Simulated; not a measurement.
**RbOs: from a guess to a relaxed structure**

The task: take a trial cell of RbOs to zero force and stress.

Method: DFT PBE, scalar-relativistic, plane waves, PAW.

## 1. The system as given

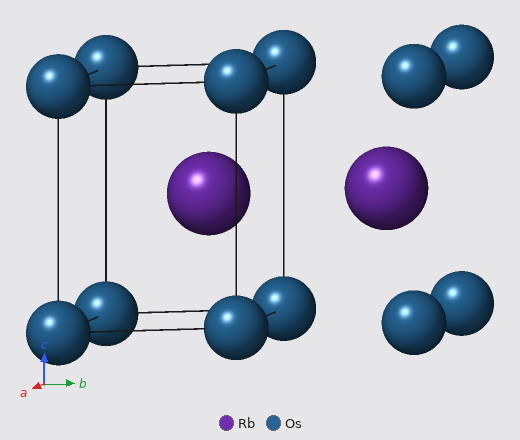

The starting structure, seen slightly off an axis (rubidium purple, osmium blue). 1×2×1 cells are drawn. Atoms on the faces are drawn again on the opposite ones.

Structure file:

```
CELL_PARAMETERS angstrom
4.44903 0.00000 0.00000
-2.22451 3.85297 0.00000
0.00000 0.00000 5.99040
ATOMIC_POSITIONS crystal
Rb 0.33333 0.66667 0.50000
Os 0.00000 0.00000 0.00000
```

Recipe of the guess: close-packed layers stacked AB|A (P-6m2, No. 187). Lengths come from tabulated atomic sizes and are only a guess.

## 2. Probe: one point on a coarse mesh

input.yaml reads:

```yaml
crystal:
  lattice:
    - [4.44902547, 0.0, 0.0]
    - [-2.22451274, 3.85296908, 0.0]
    - [0.0, 0.0, 5.99040304]
  atoms:
    - { symbol: Rb, position: [0.33333333, 0.66666667, 0.5] }
    - { symbol: Os, position: [0.0, 0.0, 0.0] }
basis:
  ecutwfc: 420
kpoints:
  mp_grid: { grid: [6, 6, 4] }
hamiltonian:
  xc: pbe
scf:
  occupations: { method: gaussian, width: 0.1 }
  lower_state_search: "off"
output:
  forces: true
  stress: true
  eigenvalues: true
```

Launch:

```sh
dft run input.yaml --threads 1 --pin off --max-ram 2048MiB --backend cpu --events-out ev --progress --plain --runs-dir out
```

Log (excerpt; [...] marks lines left out):

```text
Warning: RAYON_NUM_THREADS=1 ignored (pool sized by the plan → 1); use --threads N
[...]
Pseudopotentials: kind: paw
Pseudopotential: Rb, paw, valence charge 9, recommended cutoff 420 eV (normal), Rb.paw
Pseudopotential: Os, paw, valence charge 16, recommended cutoff 420 eV (normal), Os.paw
Functional definition: PBE
[...]
Crystal: 2 atoms, lattice volume = 102.687 Å³
Basis set: ecut = 420 eV, 2043 PW (Γ), exchange–correlation on 60×60×90 points (8 copies of the dense FFT grid, shifted against one another)
Bands: 17, of which v1, the nominal top of the filled ones, is band 13 counted from 1 (12 counted from 0)
Symmetry: 12 space group operations
Space group: P-6m2 (ITA 187), of the structure as read, at distance tolerance 4.7e-5 Å
k-points: 21 of 144 (time reversal used)
[...]
SCF iter   1: F=—  HF=-14644.779950 eV  |F-HF|=—  |Δ(HF+E_count)|=         —  Δρ=7.94e-3  dr2=3.63e-2  ethr=1.77e-3  ⟨swp⟩=6.2  Hψ=1931  notcnv=0
[...]
SCF iter   7: F=-14644.776752 eV  HF=-14644.776752 eV  |F-HF|=2.20e-8  |Δ(HF+E_count)|=   2.26e-8  Δρ=5.69e-6  dr2=4.41e-8  ethr=4.00e-10  ⟨swp⟩=5.4  Hψ=1561  notcnv=0
[...]
SCF converged after 7 iterations
Free energy (F): -14644.776752 eV
[...]
E sigma→0 (E₀):  -14644.733115 eV
Entropy (-TS):   -0.087274 eV (-43.637 meV/atom)
Fermi energy:    3.529687 eV
[...]
--- Forces (eV/Å), atoms counted from 1 ---
  atom   1  Rb    -0.00000000     0.00000000     0.00000000
  atom   2  Os    -0.00000000     0.00000000     0.00000000
[...]
--- Stress (GPa, compression-positive) ---
       -4.412822      -0.000000       0.000000
       -0.000000      -4.412822       0.000000
        0.000000       0.000000      -3.687452
  P = ⅓ Tr σ = -4.1710 GPa (-41.710 kbar)
--- Band table (eV; the first three rows and the last of 21) ---
  k-point 0: bands = ["-81.1270", "-40.6343", "-40.6343", "-40.4208", "-23.6666", "-7.6992", "-7.6992", "-7.6674", "0.8764", "3.0742", "3.3083", "3.3083", "3.6006", "3.6006", "6.5199", "6.5852", "8.9920"]
[...]
```

Wall time 6.9 s (1 thread of Arm Neoverse N1, shared host); peak memory 0.39 GiB.

The probe gives pressure -4.2 GPa, largest force 0.00 eV/Å, gap on this mesh none (metal). A guess like this is first relaxed loosely on the coarse mesh.

## 3. Coarse relaxation

Edit input.yaml of step 2 so:

```diff
@@ -21 +21,6 @@
   eigenvalues: true
+relax:
+  adjacent_minimum: "off"
+  f_tol: 0.04
+  max_steps: 70
+  cell: { stress_tol: 0.4 }
```

Launch:

```sh
dft run input.yaml --threads 1 --pin off --max-ram 2048MiB --backend cpu --events-out ev --progress --plain --runs-dir out
```

Log:

```text
Warning: RAYON_NUM_THREADS=1 ignored (pool sized by the plan → 1); use --threads N
Engine: dft, aarch64-unknown-linux-gnu
[... 4 set-up lines as earlier in the session ...]
  parameter kappa = 0.804
  parameter beta = 0.06672455060314922
  exchange = pbe_x(kappa = kappa, mu = beta*pi^2/3)
  correlation = pbe_c(beta = beta)
Crystal: 2 atoms, lattice volume = 102.687 Å³
Basis set: ecut = 420 eV, 2043 PW (Γ), exchange–correlation on 60×60×90 points (8 copies of the dense FFT grid, shifted against one another)
Bands: 17, of which v1, the nominal top of the filled ones, is band 13 counted from 1 (12 counted from 0)
[... 2 set-up lines as earlier in the session ...]
k-points: 21 of 144 (time reversal used)
Non-local potential: Rb, projectors of the file, l = 0: 3, l = 1: 2, l = 2: 2
Non-local potential: Os, projectors of the file, l = 0: 3, l = 1: 2, l = 2: 2, l = 3: 1
PAW form: soft (Blöchl's): semilocal exchange-correlation on the pseudo side does not see the compensation charge
PAW one-centre angular grid: Rb, 110 points (default); XC on 64 Gauss nodes
PAW one-centre angular grid: Os, 590 points (default); XC on 64 Gauss nodes
Initial density: superposition of atomic densities (neutral atoms: chi_scale 0, normalization atom), corrected by the library's trained network
Initial wavefunctions: pseudopotential atomic-orbital guess
Functional: x = pbe(κ = 0.804, μ = 0.2195149727645171), c = pbe(β = 0.06672455060314922)
SCF iter   1: F=—  HF=-14644.779950 eV  |F-HF|=—  |Δ(HF+E_count)|=         —  Δρ=7.94e-3  dr2=3.63e-2  ethr=1.77e-3  ⟨swp⟩=6.2  Hψ=1931  notcnv=0
preconditioner: auto → LDOS  [metal: Δε(μ)=0.003 eV  Ē_g=7.008 eV  σ=0.100 eV  W_gap=0.02  n_scr=22 (ndim 8)  ℏωp=14.2 eV  f_vac=0.056  D(μ)=17.97/eV (n_scr^D=298)  β→1.0]
SCF iter   2: F=—  HF=-14644.821159 eV  |F-HF|=—  |Δ(HF+E_count)|=   4.12e-2  Δρ=2.14e-2  dr2=2.84e-1  ethr=1.45e-4  ⟨swp⟩=2.0  Hψ=823  notcnv=0
SCF iter   3: F=—  HF=-14644.776651 eV  |F-HF|=—  |Δ(HF+E_count)|=   4.45e-2  Δρ=1.31e-3  dr2=8.92e-4  ethr=1.45e-4  ⟨swp⟩=2.0  Hψ=635  notcnv=0
SCF iter   4: F=—  HF=-14644.776749 eV  |F-HF|=—  |Δ(HF+E_count)|=   9.84e-5  Δρ=2.24e-4  dr2=5.33e-5  ethr=3.57e-6  ⟨swp⟩=2.5  Hψ=549  notcnv=0
SCF iter   5: F=—  HF=-14644.776751 eV  |F-HF|=—  |Δ(HF+E_count)|=   1.52e-6  Δρ=5.79e-5  dr2=2.05e-6  ethr=2.13e-7  ⟨swp⟩=2.0  Hψ=607  notcnv=0
SCF iter   6: F=—  HF=-14644.776752 eV  |F-HF|=—  |Δ(HF+E_count)|=   1.50e-6  Δρ=2.41e-5  dr2=4.20e-7  ethr=8.21e-9  ⟨swp⟩=2.0  Hψ=455  notcnv=0
SCF iter   7: F=-14644.776752 eV  HF=-14644.776752 eV  |F-HF|=2.21e-8  |Δ(HF+E_count)|=   2.25e-8  Δρ=5.71e-6  dr2=4.42e-8  ethr=4.00e-10  ⟨swp⟩=5.4  Hψ=1557  notcnv=0
SCF 1 converged in 7 iterations: F = -14644.776752 eV  dr2 = 4.42e-8
relax step   1: F+E_penalty+E_count = -14644.77675247 eV  Δ(F+E_penalty+E_count) = +0.000e0 eV  max|allowed force component| = 3.469e-18 eV/Å  Δτ_max = 0.0000 Å  P = -4.171 GPa  Ω = 102.687 Å³  (7 SCF iters, dr2 threshold 1.00e-7 eV, accepted)
Crystal: 2 atoms, lattice volume = 90.412 Å³
Basis set: ecut = 420 eV, 1753 PW (Γ), exchange–correlation on 60×60×90 points (8 copies of the dense FFT grid, shifted against one another)
Initial density: handed on by an earlier stage of this run
Initial wavefunctions: those handed on with the density
iter 1 solved again at ethr=5.46e-4 eV; its pass at ethr=3.10e-3 eV (dr2=1.36e-1 eV) is discarded
SCF iter   1: F=—  HF=-14645.160016 eV  |F-HF|=—  |Δ(HF+E_count)|=         —  Δρ=8.60e-3  dr2=1.36e-1  ethr=5.46e-4  ⟨swp⟩=1.0  Hψ=2411  notcnv=0
preconditioner: auto → LDOS  [metal: Δε(μ)=0.009 eV  Ē_g=7.159 eV  σ=0.100 eV  W_gap=0.05  n_scr=22 (ndim 8)  ℏωp=15.1 eV  f_vac=0.037  D(μ)=14.27/eV (n_scr^D=236)  β→1.0]
SCF iter   2: F=—  HF=-14645.156186 eV  |F-HF|=—  |Δ(HF+E_count)|=   3.83e-3  Δρ=1.67e-2  dr2=1.45e-1  ethr=5.45e-4  ⟨swp⟩=2.0  Hψ=539  notcnv=0
SCF iter   3: F=—  HF=-14645.135100 eV  |F-HF|=—  |Δ(HF+E_count)|=   2.11e-2  Δρ=5.18e-3  dr2=1.93e-2  ethr=5.45e-4  ⟨swp⟩=1.0  Hψ=437  notcnv=0
SCF iter   4: F=—  HF=-14645.133266 eV  |F-HF|=—  |Δ(HF+E_count)|=   1.83e-3  Δρ=2.29e-3  dr2=3.41e-3  ethr=7.73e-5  ⟨swp⟩=1.2  Hψ=379  notcnv=0
SCF iter   5: F=—  HF=-14645.133160 eV  |F-HF|=—  |Δ(HF+E_count)|=   1.06e-4  Δρ=5.95e-4  dr2=2.52e-4  ethr=1.36e-5  ⟨swp⟩=1.0  Hψ=358  notcnv=0
SCF iter   6: F=—  HF=-14645.133270 eV  |F-HF|=—  |Δ(HF+E_count)|=   1.10e-4  Δρ=2.00e-4  dr2=2.18e-5  ethr=1.01e-6  ⟨swp⟩=2.2  Hψ=506  notcnv=0
SCF iter   7: F=—  HF=-14645.133280 eV  |F-HF|=—  |Δ(HF+E_count)|=   1.03e-5  Δρ=3.89e-5  dr2=1.06e-6  ethr=8.72e-8  ⟨swp⟩=1.0  Hψ=357  notcnv=0
SCF iter   8: F=-14645.133280 eV  HF=-14645.133280 eV  |F-HF|=3.16e-9  |Δ(HF+E_count)|=   5.27e-8  Δρ=5.08e-6  dr2=2.13e-8  ethr=8.00e-10  ⟨swp⟩=6.8  Hψ=1657  notcnv=0
SCF 2 converged in 8 iterations: F = -14645.133280 eV  dr2 = 2.13e-8
relax step   2: F+E_penalty+E_count = -14645.13328044 eV  Δ(F+E_penalty+E_count) = -3.565e-1 eV  max|allowed force component| = 4.626e-18 eV/Å  Δτ_max = 0.0000 Å  P = -4.912 GPa  Ω = 90.412 Å³  energy of the carried Pulay correction = +5.323e-4 eV  (8 SCF iters, dr2 threshold 2.00e-7 eV, accepted)
Crystal: 2 atoms, lattice volume = 80.188 Å³
Basis set: ecut = 420 eV, 1567 PW (Γ), exchange–correlation on 60×60×90 points (8 copies of the dense FFT grid, shifted against one another)
iter 1 solved again at ethr=4.76e-4 eV; its pass at ethr=3.10e-3 eV (dr2=1.19e-1 eV) is discarded
SCF iter   1: F=—  HF=-14645.562987 eV  |F-HF|=—  |Δ(HF+E_count)|=         —  Δρ=8.67e-3  dr2=1.18e-1  ethr=4.76e-4  ⟨swp⟩=1.0  Hψ=2555  notcnv=0
preconditioner: auto → LDOS  [metal: Δε(μ)=0.019 eV  Ē_g=7.326 eV  σ=0.100 eV  W_gap=0.11  n_scr=22 (ndim 8)  ℏωp=16.1 eV  f_vac=0.020  D(μ)=11.41/eV (n_scr^D=182)  β→1.0]
SCF iter   2: F=—  HF=-14645.544839 eV  |F-HF|=—  |Δ(HF+E_count)|=   1.81e-2  Δρ=7.55e-3  dr2=2.50e-2  ethr=4.72e-4  ⟨swp⟩=2.0  Hψ=529  notcnv=0
SCF iter   3: F=—  HF=-14645.541735 eV  |F-HF|=—  |Δ(HF+E_count)|=   3.10e-3  Δρ=3.22e-3  dr2=1.07e-2  ethr=1.00e-4  ⟨swp⟩=2.0  Hψ=628  notcnv=0
SCF iter   4: F=—  HF=-14645.540536 eV  |F-HF|=—  |Δ(HF+E_count)|=   1.20e-3  Δρ=1.48e-3  dr2=3.02e-3  ethr=4.28e-5  ⟨swp⟩=1.0  Hψ=413  notcnv=0
SCF iter   5: F=—  HF=-14645.540095 eV  |F-HF|=—  |Δ(HF+E_count)|=   4.41e-4  Δρ=3.08e-4  dr2=1.43e-4  ethr=1.21e-5  ⟨swp⟩=2.0  Hψ=417  notcnv=0
SCF iter   6: F=—  HF=-14645.540089 eV  |F-HF|=—  |Δ(HF+E_count)|=   5.79e-6  Δρ=4.70e-5  dr2=3.84e-6  ethr=5.72e-7  ⟨swp⟩=2.1  Hψ=432  notcnv=0
SCF iter   7: F=-14645.540090 eV  HF=-14645.540090 eV  |F-HF|=5.85e-8  |Δ(HF+E_count)|=   3.82e-7  Δρ=1.52e-5  dr2=1.41e-7  ethr=8.00e-10  ⟨swp⟩=5.0  Hψ=1893  notcnv=0
SCF 3 converged in 7 iterations: F = -14645.540090 eV  dr2 = 1.41e-7
relax step   3: F+E_penalty+E_count = -14645.54008971 eV  Δ(F+E_penalty+E_count) = -4.068e-1 eV  max|allowed force component| = 1.156e-17 eV/Å  Δτ_max = 0.0000 Å  P = -5.979 GPa  Ω = 80.188 Å³  energy of the carried Pulay correction = +1.030e-3 eV  (7 SCF iters, dr2 threshold 2.00e-7 eV, accepted)
[... from here on, the SCF cycles and remarks between the steps are left out ...]
relax step   4: F+E_penalty+E_count = -14646.02911288 eV  Δ(F+E_penalty+E_count) = -4.890e-1 eV  max|allowed force component| = 6.939e-18 eV/Å  Δτ_max = 0.0000 Å  P = -7.114 GPa  Ω = 70.895 Å³  energy of the carried Pulay correction = +1.534e-3 eV  (7 SCF iters, dr2 threshold 2.00e-7 eV, accepted)
relax step   5: F+E_penalty+E_count = -14646.60680400 eV  Δ(F+E_penalty+E_count) = -5.777e-1 eV  max|allowed force component| = 2.776e-17 eV/Å  Δτ_max = 0.0000 Å  P = -8.222 GPa  Ω = 62.844 Å³  energy of the carried Pulay correction = +2.016e-3 eV  (7 SCF iters, dr2 threshold 2.00e-7 eV, accepted)
relax step   6: F+E_penalty+E_count = -14647.27022804 eV  Δ(F+E_penalty+E_count) = -6.634e-1 eV  max|allowed force component| = 1.388e-17 eV/Å  Δτ_max = 0.0000 Å  P = -8.864 GPa  Ω = 55.730 Å³  energy of the carried Pulay correction = +2.482e-3 eV  (7 SCF iters, dr2 threshold 2.00e-7 eV, accepted)
relax step   7: F+E_penalty+E_count = -14647.94916292 eV  Δ(F+E_penalty+E_count) = -6.789e-1 eV  max|allowed force component| = 9.252e-18 eV/Å  Δτ_max = 0.0000 Å  P = -7.765 GPa  Ω = 49.313 Å³  energy of the carried Pulay correction = +2.937e-3 eV  (6 SCF iters, dr2 threshold 2.00e-7 eV, accepted)
relax step   8: F+E_penalty+E_count = -14648.45925816 eV  Δ(F+E_penalty+E_count) = -5.101e-1 eV  max|allowed force component| = 4.626e-18 eV/Å  Δτ_max = 0.0000 Å  P = -2.079 GPa  Ω = 43.583 Å³  energy of the carried Pulay correction = +3.374e-3 eV  (6 SCF iters, dr2 threshold 2.00e-7 eV, accepted)
relax step   9: F+E_penalty+E_count = -14648.50103086 eV  Δ(F+E_penalty+E_count) = -4.177e-2 eV  max|allowed force component| = 9.252e-18 eV/Å  Δτ_max = 0.0000 Å  P = +3.797 GPa  Ω = 41.670 Å³  energy of the carried Pulay correction = +3.526e-3 eV  (7 SCF iters, dr2 threshold 2.00e-7 eV, accepted)
relax step  10: F+E_penalty+E_count = -14648.53842548 eV  Δ(F+E_penalty+E_count) = -3.739e-2 eV  max|allowed force component| = 1.388e-17 eV/Å  Δτ_max = 0.0000 Å  P = -0.654 GPa  Ω = 43.169 Å³  energy of the carried Pulay correction = +3.406e-3 eV  (6 SCF iters, dr2 threshold 2.00e-7 eV, accepted)
relax step  11: F+E_penalty+E_count = -14648.53972669 eV  Δ(F+E_penalty+E_count) = -1.301e-3 eV  max|allowed force component| = 9.252e-18 eV/Å  Δτ_max = 0.0000 Å  P = -0.032 GPa  Ω = 42.834 Å³  energy of the carried Pulay correction = +3.433e-3 eV  (6 SCF iters, dr2 threshold 2.00e-7 eV, accepted)
Basis set: ecut = 420 eV, 813 PW (Γ), exchange–correlation on 40×40×90 points (8 copies of the dense FFT grid, shifted against one another)
Initial wavefunctions: pseudopotential atomic-orbital guess (no wavefunctions were taken with the density)
iter 1 solved again at ethr=2.57e-6 eV; its pass at ethr=3.10e-3 eV (dr2=6.43e-4 eV) is discarded
SCF iter   1: F=—  HF=-14648.537482 eV  |F-HF|=—  |Δ(HF+E_count)|=         —  Δρ=4.72e-4  dr2=1.18e-5  ethr=2.57e-6  ⟨swp⟩=3.0  Hψ=2889  notcnv=0
preconditioner: auto → none  [insulator: Δε(μ)=0.580 eV  Ē_g=9.600 eV  σ=0.100 eV  W_gap=0.73  n_scr=4 (ndim 8)  ℏωp=22.0 eV  f_vac=0.000  D(μ)=0.94/eV (n_scr^D=2)  ε∞_Penn≈6.2]
SCF iter   2: F=—  HF=-14648.537492 eV  |F-HF|=—  |Δ(HF+E_count)|=   9.91e-6  Δρ=2.28e-4  dr2=2.48e-6  ethr=4.70e-8  ⟨swp⟩=2.2  Hψ=608  notcnv=0
SCF iter   3: F=—  HF=-14648.537491 eV  |F-HF|=—  |Δ(HF+E_count)|=   5.19e-7  Δρ=1.71e-5  dr2=6.31e-8  ethr=9.93e-9  ⟨swp⟩=2.0  Hψ=606  notcnv=0
SCF iter   4: F=—  HF=-14648.537491 eV  |F-HF|=—  |Δ(HF+E_count)|=   1.56e-8  Δρ=4.96e-6  dr2=2.69e-9  ethr=2.52e-10  ⟨swp⟩=2.6  Hψ=559  notcnv=0
iter 5 did not close the SCF: its close was put off for the readings that it lacked (scf_convergence_deferred on its scf_iter line)
SCF iter   5: F=-14648.537491 eV  HF=-14648.537491 eV  |F-HF|=3.64e-12  |Δ(HF+E_count)|=   2.42e-9  Δρ=2.84e-7  dr2=1.63e-11  ethr=1.08e-11  ⟨swp⟩=2.2  Hψ=469  notcnv=0
SCF iter   6: F=-14648.537491 eV  HF=-14648.537491 eV  |F-HF|=3.64e-12  |Δ(HF+E_count)|=  1.46e-11  Δρ=3.92e-8  dr2=2.53e-13  ethr=1.00e-12  ⟨swp⟩=2.1  Hψ=1055  notcnv=0
SCF 12 converged in 6 iterations: F = -14648.537491 eV  dr2 = 2.53e-13
relax step  12: F+E_penalty+E_count = -14648.53749122 eV  Δ(F+E_penalty+E_count) = +2.235e-3 eV  max|allowed force component| = 1.156e-17 eV/Å  Δτ_max = 0.0000 Å  P = -0.035 GPa  Ω = 42.834 Å³  stress off target by 6.45e-2 GPa  SCF on the basis re-selected at this cell (its energy is not comparable with the rows above)  (6 SCF iters)
basis re-selected at this cell: Δ(F+E_penalty+E_count) = +2.235e-3 eV, ΔP = -0.003 GPa vs the last step (what re-selecting the basis moved, of the pressure what is left beyond the Pulay correction that the steps carried, after the strain that the cell walked since its last selection, with what the two solves' SCF thresholds leave and, on support functions, any second-order correction that the steps lacked; it is no measure of the basis error at this ecutwfc). The dense FFT grid was sized anew with the basis: this SCF ran on 20×20×45 points, the steps before it on 30×30×45, so part of this shift can come from that change (see relax.cell in the input reference). This SCF's stress stands 6.45e-2 GPa from its target on what of the cell is left free (relax.cell.stress_tol is 4.00e-1 GPa) and its largest allowed force component is 1.16e-17 eV/Å (relax.f_tol is 4.00e-2 eV/Å): within both
SCF converged after 6 iterations
Free energy (F): -14648.537491 eV
Harris-Foulkes:  -14648.537491 eV  (|F-HF|=3.64e-12)
Internal energy: -14648.532782 eV  (E = F + TS)
E sigma→0 (E₀):  -14648.535136 eV
Entropy (-TS):   -0.004709 eV (-2.355 meV/atom)
Fermi energy:    14.570847 eV
--- Per-component energies (eV) ---
  E_band       = -235.872982
  E_kinetic    = 755.038619
  E_local      = -1923.373384  (includes V_loc(G=0)·N_el)
  E_nonlocal   = 171.605262
  E_hartree    = 713.306496
  E_xc         = -396.787409
  E_vxc        = -420.332563  (∫ρ·V_xc dr)
  E_paw        = -11629.097563  (= ΣΔE_a)
  E_vpaw       = -245.423848  (= ΣTr[D̂ρ^β])
  E_aug_tail   = -0.000062  (compensation charges beyond the density's cutoff)
  E_ewald      = -2339.224741
  E_smearing   = -0.004709  (= −TS)
  E_closure    = 0.000000  (closes the sum)
  Σ components = -14648.537491   (vs F -14648.537491, Δ=0.00e0)
--- Forces (eV/Å), atoms counted from 1 ---
  atom   1  Rb    -0.00000000     0.00000000     0.00000000
  atom   2  Os    -0.00000000     0.00000000     0.00000000
  max |Σ_I F_I| component: 6.94e-17 eV/Å
--- Stress (GPa, compression-positive) ---
       -0.020821      -0.000000       0.000000
       -0.000000      -0.020821      -0.000000
        0.000000      -0.000000      -0.064495
  P = ⅓ Tr σ = -0.0354 GPa (-0.354 kbar)
--- Band table (eV; the first three rows and the last of 21) ---
  k-point 0: bands = ["-71.1031", "-30.4440", "-30.2595", "-30.2595", "-15.7409", "0.5771", "3.5318", "3.5318", "7.8564", "11.8275", "13.2853", "13.2853", "15.4662", "15.4662", "16.1076", "16.7291", "20.3791"]
  k-point 1: bands = ["-71.1031", "-30.4441", "-30.2595", "-30.2595", "-15.7396", "0.5187", "3.5317", "3.5317", "8.1200", "12.0932", "13.2825", "13.2825", "14.9058", "15.4636", "15.4636", "16.8053", "20.4118"]
  k-point 2: bands = ["-71.1031", "-30.4442", "-30.2595", "-30.2595", "-15.7384", "0.4622", "3.5317", "3.5317", "8.3962", "12.9067", "13.2796", "13.2796", "13.3548", "15.4609", "15.4609", "16.8080", "20.4453"]
  k-point 20: bands = ["-71.0706", "-30.5659", "-30.5655", "-30.3789", "-14.1530", "-0.6019", "-0.5914", "2.1615", "12.5659", "12.5733", "12.7145", "12.8037", "13.1049", "17.3560", "18.2306", "20.0090", "20.9611"]
--- Relaxed structure (11 steps of the walk, 11 accepted, 1 SCFs on fresh bases) ---
  F+E_penalty+E_count = -14648.53749122 eV   max|allowed force component| = 1.156e-17 eV/Å   (the final SCF, on the basis selected at the relaxed cell)
  cell:  # Å, volume = 42.8343 Å³
    - [2.869761001544479, 1.8620454432169329e-9, -6.861691114757719e-35]
    - [-1.4348805023848181, 2.48528592919637, -9.957073279757076e-34]
    - [-9.238943477281778e-35, -1.6014168693955082e-33, 6.005787777933597]
  atoms:
    - { symbol: Rb, position: [0.3333333333333333, 0.6666666666666667, 0.5000000000000001] }
    - { symbol: Os, position: [-1.8503717008154225e-17, 1.8503717008154228e-17, -5.934729841099874e-67] }
```

Wall time 91 s (1 thread of Arm Neoverse N1, shared host); peak memory 0.42 GiB.

Step by step:

```
step  E - E(step 1) (eV/cell)  largest force component (eV/Å)  pressure (GPa)  volume (Å³)
   1                   0.0000                          0.0000           -4.17       102.69
   2                  -0.3565                          0.0000           -4.91        90.41
   3                  -0.7633                          0.0000           -5.98        80.19
   4                  -1.2524                          0.0000           -7.11        70.89
   5                  -1.8301                          0.0000           -8.22        62.84
   6                  -2.4935                          0.0000           -8.86        55.73
   7                  -3.1724                          0.0000           -7.77        49.31
   8                  -3.6825                          0.0000           -2.08        43.58
   9                  -3.7243                          0.0000            3.80        41.67
  10                  -3.7617                          0.0000           -0.65        43.17
  11                  -3.7630                          0.0000           -0.03        42.83
  12                  -3.7607                          0.0000           -0.04        42.83
```

Step 1 is the start. Step 12 repeats the geometry before it on a plane-wave basis chosen anew for that cell, so its energy need not be comparable with the rows above.

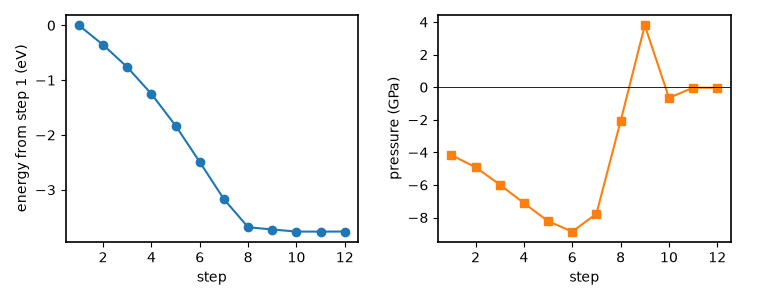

Energy and pressure along the relaxation.

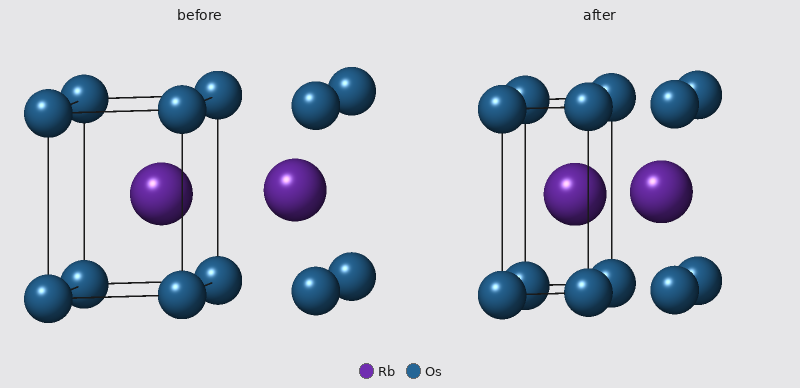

Before and after, at one scale.

|  | before | after | change |
| --- | --- | --- | --- |
| a (Å) | 4.449 | 2.870 | -35.5 % |
| b (Å) | 4.449 | 2.870 | -35.5 % |
| c (Å) | 5.990 | 6.006 | +0.3 % |
| volume (Å³/atom) | 51.34 | 21.42 | -58.3 % |
| shortest distance (Å) | 3.946 | 2.870 | -27.3 % |
| space group (0.01 Å) | P-6m2 | P-6m2 | same |

The run keeps the 12 symmetry operations of the start, so it could not have lowered the symmetry.

[end of part 1 of 2]
